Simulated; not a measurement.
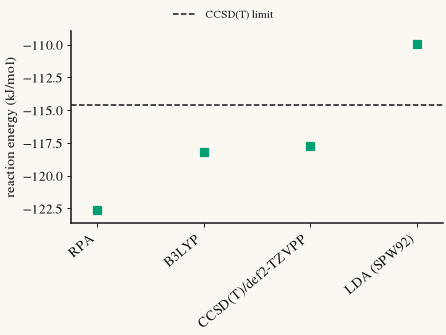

Electronic reaction energy of B₃H₅Se (BBB[SeH]) + NH₃ (N) → B₂NH₅ (BBN) + BH₃Se (B[SeH]) (SMILES in brackets) at several levels (functionals in def2-TZVPP unless a basis is named), isolated molecules at PBE0-D4 triple-zeta geometries, minima by their frequencies, no zero-point or thermal terms. The line is frozen-core CCSD(T) at the basis limit (MP2 extrapolated from triple and quadruple zeta, plus CCSD(T) less MP2 in a smaller set). RPA holds a correlation term that converges slowly with the basis, so part of the distance to the limit is basis error. The distance of CCSD(T)/def2-TZVPP to the limit includes basis error.

What range do the values span, the line included?

Answer. From −122.6 kJ/mol (RPA) to −110.0 kJ/mol (LDA (SPW92)).

Which level comes closest to the line (CCSD(T) limit), and which misses most?

Answer. Closest CCSD(T)/def2-TZVPP (−117.7 kJ/mol), against −114.6 kJ/mol; farthest RPA (−122.6 kJ/mol).

Caveats: no scalar relativity up to krypton; outer-core shells are correlated without core-valence functions, which makes the correlated values less sure; one conformer of each flexible molecule.
